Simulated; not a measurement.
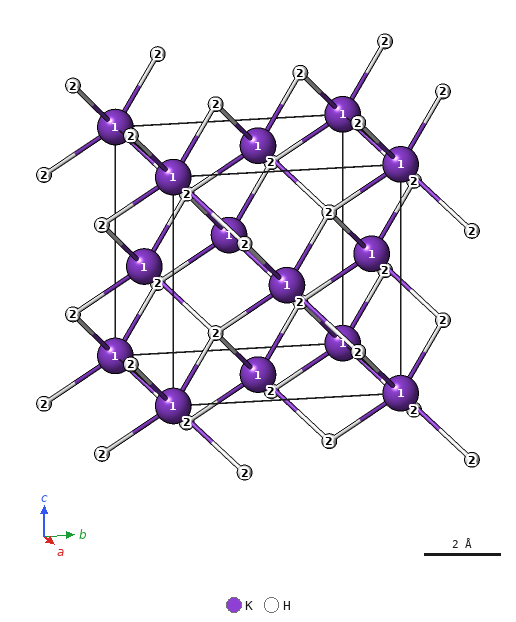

*The input geometry (ball-and-stick view of the cell 4 times as large as that of the calculation, set on its symmetry axes, seen slightly off an axis; neighbours outside the cell are drawn fainter; atoms are numbered from 1 in the order of the input). An atom can appear more than once, as a periodic image.*

Near neighbours in the periodic cell (some may lie outside the picture): K has 4 H at 2.69 Å; H has 4 K at 2.69 Å.

KH: single-point calculation

- system: KH (2 atoms in the cell)
- method: DFT, r2SCAN, plane waves, PAW, no spin polarisation

The structure was built on a prototype by a generator. The geometry comes from this level: r2SCAN. It belongs to a series of runs on one base structure; here: drawn settings. Figures and captions count atoms from 1; the log counts them from 0 in places.

Output
```
Engine: dft, aarch64-unknown-linux-gnu
Pseudopotentials: kind: paw
Pseudopotential: K, paw, valence charge 9, recommended cutoff 500 eV (meta_gga), K.paw
Pseudopotential: H, paw, valence charge 1, recommended cutoff 500 eV (meta_gga), H.paw
Functional definition: r2SCAN
  parameter k0 = 0.174
  parameter k1 = 0.065
  parameter a1 = 4.9479
  exchange = r2scan_x(k0 = k0, k1 = k1, a1 = a1)
  correlation = r2scan_c
Crystal: 2 atoms, lattice volume = 59.826 Å³
Basis set: ecut = 500 eV, 1471 PW (Γ), exchange–correlation on 144×144×144 points (64 copies of the dense FFT grid, shifted against one another)
Bands: 9, of which v1, the nominal top of the filled ones, is band 5 counted from 1 (4 counted from 0)
Symmetry: 24 space group operations
Space group: F-43m (ITA 216), of the structure as read, at distance tolerance 3.9e-5 Å
k-points: 16 of 216 (time reversal used)
Non-local potential: K, projectors of the file, l = 0: 3, l = 1: 2, l = 2: 2
Non-local potential: H, projectors of the file, l = 0: 2, l = 1: 1
PAW form: soft (Blöchl's): semilocal exchange-correlation on the pseudo side does not see the compensation charge
PAW frozen core: K, regenerated for the run's functional (the file was generated under x = pbe(κ = 0.804, μ = 0.2195149727645171), c = pbe(β = 0.06672455060314922))
PAW one-centre angular grid: K, 302 points (default); XC on 160 Gauss nodes
PAW one-centre angular grid: H, 302 points (default); XC on 160 Gauss nodes
Initial density: superposition of atomic densities (neutral atoms: chi_scale 0, normalization atom), corrected by the library's trained network
Initial wavefunctions: pseudopotential atomic-orbital guess
Functional: x = r2scan, c = r2scan; τ floored in thin density (d = 2e-4 eV/Å³)
SCF iter   1: F=—  HF=-1558.823525 eV  |F-HF|=—  |Δ(HF+E_count)|=         —  Δρ=3.64e-3  dr2=7.59e-3  dr2_τ=9.55e-4  ethr=1.77e-3  ⟨swp⟩=4.6  Hψ=918  notcnv=0  defer=22
preconditioner: auto → none  [insulator: Δε(μ)=4.042 eV  Ē_g=16.700 eV  n_scr=14 (ndim 8)  ℏωp=13.6 eV  f_vac=0.177  ε∞_Penn≈1.7]
SCF iter   2: F=—  HF=-1558.821059 eV  |F-HF|=—  |Δ(HF+E_count)|=   2.47e-3  Δρ=1.27e-3  dr2=6.02e-4  dr2_τ=5.37e-5  ethr=7.59e-5  ⟨swp⟩=3.0  Hψ=411  notcnv=0  defer=27
SCF iter   3: F=—  HF=-1558.821399 eV  |F-HF|=—  |Δ(HF+E_count)|=   3.40e-4  Δρ=3.73e-4  dr2=2.88e-5  dr2_τ=1.05e-5  ethr=6.02e-6  ⟨swp⟩=2.0  Hψ=198  notcnv=0  defer=26
SCF iter   4: F=—  HF=-1558.821439 eV  |F-HF|=—  |Δ(HF+E_count)|=   3.99e-5  Δρ=6.96e-5  dr2=1.08e-6  dr2_τ=3.90e-7  ethr=2.88e-7  ⟨swp⟩=3.0  Hψ=255  notcnv=0  defer=26
SCF iter   5: F=—  HF=-1558.821441 eV  |F-HF|=—  |Δ(HF+E_count)|=   1.93e-6  Δρ=6.72e-6  dr2=1.91e-8  dr2_τ=2.58e-9  ethr=1.08e-8  ⟨swp⟩=3.0  Hψ=224  notcnv=0
SCF iter   6: F=—  HF=-1558.821441 eV  |F-HF|=—  |Δ(HF+E_count)|=   4.42e-8  Δρ=1.30e-6  dr2=7.21e-10  dr2_τ=5.81e-11  ethr=1.91e-10  ⟨swp⟩=2.0  Hψ=208  notcnv=0
SCF iter   7: F=—  HF=-1558.821441 eV  |F-HF|=—  |Δ(HF+E_count)|=  3.15e-10  Δρ=1.76e-7  dr2=1.53e-11  dr2_τ=6.49e-13  ethr=7.21e-12  ⟨swp⟩=2.4  Hψ=215  notcnv=0
SCF iter   8: F=-1558.821441 eV  HF=-1558.821441 eV  |F-HF|=1.14e-12  |Δ(HF+E_count)|=  8.41e-12  Δρ=2.04e-8  dr2=1.64e-13  dr2_τ=1.60e-14  ethr=1.00e-12  ⟨swp⟩=4.1  Hψ=700  notcnv=0
SCF 1 converged in 8 iterations: F = -1558.821441 eV  dr2 = 1.64e-13
  greatest PAW one-centre occupation: 0.989 electrons in one spin orbital (limit 2), on the K atom at site 0 (counted from 0), in its partial waves of l = 0
NSCF: frozen V_eff on 16 k-points
Optics k sum: 0 of 16 k-points
Optics k sum: 1 of 16 k-points
Optics k sum: 2 of 16 k-points
Optics k sum: 3 of 16 k-points
Optics k sum: 4 of 16 k-points
Optics k sum: 5 of 16 k-points
Optics k sum: 6 of 16 k-points
Optics k sum: 7 of 16 k-points
Optics k sum: 8 of 16 k-points
Optics k sum: 9 of 16 k-points
Optics k sum: 10 of 16 k-points
Optics k sum: 11 of 16 k-points
Optics k sum: 12 of 16 k-points
Optics k sum: 13 of 16 k-points
Optics k sum: 14 of 16 k-points
Optics k sum: 15 of 16 k-points
Optics k sum: 16 of 16 k-points
Optics k sum: 0 of 16 k-points
Optics k sum: 1 of 16 k-points
Optics k sum: 2 of 16 k-points
Optics k sum: 3 of 16 k-points
Optics k sum: 4 of 16 k-points
Optics k sum: 5 of 16 k-points
Optics k sum: 6 of 16 k-points
Optics k sum: 7 of 16 k-points
Optics k sum: 8 of 16 k-points
Optics k sum: 9 of 16 k-points
Optics k sum: 10 of 16 k-points
Optics k sum: 11 of 16 k-points
Optics k sum: 12 of 16 k-points
Optics k sum: 13 of 16 k-points
Optics k sum: 14 of 16 k-points
Optics k sum: 15 of 16 k-points
Optics k sum: 16 of 16 k-points
NSCF: frozen V_eff on 1 k-points
NSCF: frozen V_eff on 1 k-points
output.optics: what the bands over the 21 summed would add to eps1, eps2 and the energy-loss function is held between a lower and an upper bound (6 Lanczos steps). eps1, eps2 and their loss function (loss_summed_bands) are given on every row as the summed bands alone make them. Along an axis, on a row where the two bounds hold the loss function to about 1 % of the greater of itself and 0.5 % of |1/eps|, its cell (loss_completed) is given, with the completed eps1 and eps2 that it is formed of (a cell that is left empty reads nan in the table and null in the record). The two bounds hold it so along every axis on all 301 rows up to 15.000 eV. The run works to bound the rows up to 15.000 eV and no higher ones: a peak of the loss function over that energy may be left empty with no warning. To have the run work for it, set output.optics.bands.spectra_wanted_up_to to a higher energy. perfect_screening_sum, loss_f_sum_n_eff and, beside carriers, perfect_screening_limit are those of loss_summed_bands: over the bounded function the two sums would run over rows that are not all bounded, and lack what the bands left out lay past the top of the energy grid. Bounded is said of the bands left out alone, which are those that the basis at basis.ecutwfc holds: it says nothing of that cutoff, of the k-point mesh, of what the sum inside its cells errs by (eps2_relative_error), of the factors of all_electron_strengths, nor of how far the SCF is converged. The bands left out are taken at the k-points, and what their mean over the points' cells stands off that by is in neither bound: the run's estimate of it, which the test of a row counts in, is 0.02 % of |eps| at the most among the values given; where the mean stood off by over 0.5 % the points' spread read 0.1 to 3 times that
SCF converged after 8 iterations
Free energy (F): -1558.821441 eV
Harris-Foulkes:  -1558.821441 eV  (|F-HF|=1.14e-12)
Internal energy: -1558.821441 eV  (E = F + TS)
E sigma→0 (E₀):  -1558.821441 eV
Fermi energy:    -0.001733 eV
--- Per-component energies (eV) ---
  E_band       = -139.624277
  E_kinetic    = 266.878630
  E_local      = -703.408365  (includes V_loc(G=0)·N_el)
  E_nonlocal   = 13.948528
  E_hartree    = 247.715095
  E_xc         = -142.685015
  E_vxc        = -198.458868  (∫ρ·V_xc dr)
  E_paw        = -788.342222  (= ΣΔE_a)
  E_vpaw       = -25.749485  (= ΣTr[D̂ρ^β])
  E_aug_tail   = -0.000414  (compensation charges beyond the density's cutoff)
  E_vtau       = 11.735497  (kinetic-family band-sum trace: ∫τ·v_τ [+ j·A + Jᵃ·Aᵃ] dr)
  E_ewald      = -452.731493
  E_core_change = -0.196185  (= ΣΔE_core)
  E_smearing   = -0.000000  (= −TS)
  E_closure    = -0.000000  (closes the sum)
  Σ components = -1558.821441   (vs F -1558.821441, Δ=0.00e0)
--- Band table (eV; the first three rows and the last of 16) ---
  k-point 0: bands = ["-30.3175", "-12.9793", "-12.9793", "-12.9793", "-1.4810", "6.0174", "7.5826", "7.5826", "7.5826"]
  k-point 1: bands = ["-30.3149", "-13.0181", "-12.9841", "-12.9841", "-1.2236", "5.1238", "7.7136", "7.7136", "8.5474"]
  k-point 2: bands = ["-30.3096", "-13.0939", "-12.9936", "-12.9936", "-0.6577", "4.2447", "7.6321", "7.6321", "8.7829"]
  k-point 15: bands = ["-30.3036", "-13.1044", "-13.0524", "-13.0308", "-0.0056", "4.5796", "5.4609", "7.2461", "9.4423"]
```

File optics_head.txt
```
# E[eV]	eps2_xx	eps2_yy	eps2_zz	eps2_xy	eps2_xz	eps2_yz	eps1_xx	eps1_yy	eps1_zz	eps1_xy	eps1_xz	eps1_yz	loss_summed_bands_xx	loss_summed_bands_yy	loss_summed_bands_zz	eps1_completed_xx	eps1_completed_yy	eps1_completed_zz	eps2_completed_xx	eps2_completed_yy	eps2_completed_zz	loss_completed_xx	loss_co
# format = dft-optics/6
# eps_inf(xx yy zz) = 2.085377 2.085377 2.085377
# eps_inf_bands = all
# eps_inf_summed_bands(xx yy zz) = 2.075389 2.075389 2.075389
# eps_inf_completed(xx yy zz) = 2.085377 2.085377 2.085377
# k_sum = mesh_cells
# eps2_relative_error = 0.0018
# eps_inf_relative_error = 0.0044
# f_sum_n_eff(xx yy zz) = 7.713433 7.713433 7.713433 of n_electrons = 10.000000
# f_sum_n_eff_momentum_only(xx yy zz) = 7.380224 7.380224 7.380224
# loss_f_sum_n_eff(xx yy zz) = 8.513282 8.513282 8.513282
# perfect_screening_sum(xx yy zz) = 0.518163 0.518163 0.518163
# perfect_screening_sum_on_rows(xx yy zz) = 0.518163 0.518163 0.518163
# the maxima of the summed bands' own loss function (the loss_summed_bands columns) are measured between the rows too: peak_sampling_summed_bands says what part of their heights the rows count for, and missed_extrema_summed_bands lists those of which they count for under four fifths, the half width
# peak_sampling_summed_bands_xx(least_part_sampled least_sampled_at_ev n_extrema n_missed) = 9.946570e-1 12.420668936259737 9 0
# peak_sampling_summed_bands_yy(least_part_sampled least_sampled_at_ev n_extrema n_missed) = 9.946570e-1 12.420668936259736 9 0
# peak_sampling_summed_bands_zz(least_part_sampled least_sampled_at_ev n_extrema n_missed) = 9.946570e-1 12.420668936259736 9 0
# peak_sampling_completed and missed_extrema_completed say the same of the loss function that is bounded in the bands left out (the loss_completed columns), of its maxima between two points that are bounded alone
# peak_sampling_completed_xx(least_part_sampled least_sampled_at_ev n_extrema n_missed) = 9.958726e-1 12.418187527015126 9 0
# peak_sampling_completed_yy(least_part_sampled least_sampled_at_ev n_extrema n_missed) = 9.958726e-1 12.418187527015126 9 0
# peak_sampling_completed_zz(least_part_sampled least_sampled_at_ev n_extrema n_missed) = 9.958726e-1 12.418187527015125 9 0
# n_bands = 21
# n_bands_set_by = photon_energy
# the loss_summed_bands columns' heights are not shown to be converged in n_bands (drawn for output.optics.bands)
# valid_up_to_ev = 20.668731
# least_direct_gap_ev = 4.181690e0 at k(fractional) = 0.000000 -0.500000 -0.500000, k_point = 12, channel = 0, bands = 4 5 (counted from 0)
# evaluated_top_ev = 55.950000
# all_electron_strengths = true
# band_completion = completed
# the eps1, eps2 and loss_summed_bands columns, and eps_inf_summed_bands or eps1_interband_at_0, are the summed bands' own on every row. eps_inf is eps_inf_completed where that is given along all three axes. loss_summed_bands is the loss function of that eps1 and eps2 (beside carriers the total's).
# response = whole
# tolerance = 0.01
# method = lanczos_chains
# lanczos_steps = 6
# chains_run = together
# ended_by = wanted_rows_settled
# boundable_up_to_ev = 20.668726
# wanted_up_to_ev = 15.000000
# the run works to bound the rows up to wanted_up_to_ev and no higher ones, so that a peak of the completed columns over that energy may read nan with no warning: a higher spectra_wanted_up_to under output.optics.bands (a deck at auto types it in the place of auto) has the run work for it too
# change_inside_cells = 0.0002 (estimated)
# the bands left out are taken at the k-points, and what their mean over the points' cells stands off that by is in neither bound: this much, as a part of |eps| at the most among the values given, which the test of a row counts in (under method = linear_solves it holds an estimate of how far a sum a
# bound_at_0(xx yy zz) = bounded bounded bounded
# rows_by_bound_xx(bounded bounds_too_wide limited_by_band_error limited_by_mesh_spread above_boundable_range not_finite) = 301 0 0 0 0 0
# rows_by_bound_yy(bounded bounds_too_wide limited_by_band_error limited_by_mesh_spread above_boundable_range not_finite) = 301 0 0 0 0 0
# rows_by_bound_zz(bounded bounds_too_wide limited_by_band_error limited_by_mesh_spread above_boundable_range not_finite) = 301 0 0 0 0 0
# bounded_ranges_ev_xx = 0.000000-15.000000
# bounded_ranges_ev_yy = 0.000000-15.000000
# bounded_ranges_ev_zz = 0.000000-15.000000
```

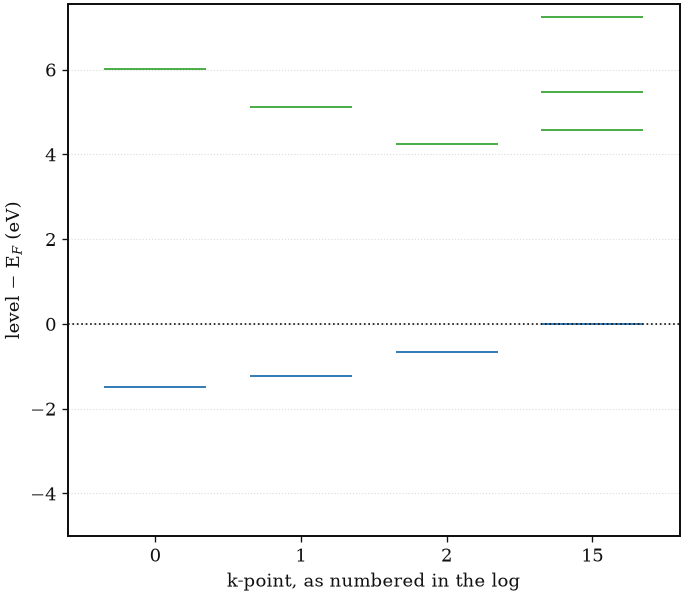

*Kohn–Sham levels near the Fermi level (dotted) at the few k-points that the log prints; levels within 0.02 eV of each other stand side by side.*

Among these points the highest filled and lowest empty levels are 4.25 eV apart; the gap on the full mesh, 3.95 eV, has an edge at a point that isn't printed.

The run was set up as follows.

Input
```yaml
crystal:
  lattice:
    - [0.0, 3.104228787, 3.104228787]
    - [3.104228787, 0.0, 3.104228787]
    - [3.104228787, 3.104228787, 0.0]
  atoms:
    - { symbol: K, position: [0.0, 0.0, 0.0] }
    - { symbol: H, position: [0.25, 0.25, 0.25] }
kpoints:
  mp_grid: { grid: [6, 6, 6] }
hamiltonian:
  xc: r2scan
scf:
  occupations: { method: fixed }
output:
  optics:
    e_range: [0, 15]
    de: 0.05
    sigma: 0.15
    scissors: 1.5
    scheme: gaussian
    bands: { spectra_wanted_up_to: 15 }
```

Launch command:
```bash
dft run input.yaml --threads 4 --pin off --max-ram 3686MiB --backend cpu --events-out ev --progress --plain --runs-dir out
```

Key numbers

| quantity | value |
| --- | --- |
| outcome | converged |
| space group (tolerance 0.01 Å) | F-43m (216) |
| electrons treated | 10 |
| free energy | −1558.8214 eV |
| Fermi energy | −0.002 eV |
| gap on the k-point mesh | 3.95 eV |
| hardware | 4 threads of Arm Neoverse V2, 24 GiB of memory available, shared host |
| wall time | 4.4 s (CPU time 16 s) |
| peak memory | 0.58 GiB |

Notes

Settings chosen away from the usual ones: drawn settings.
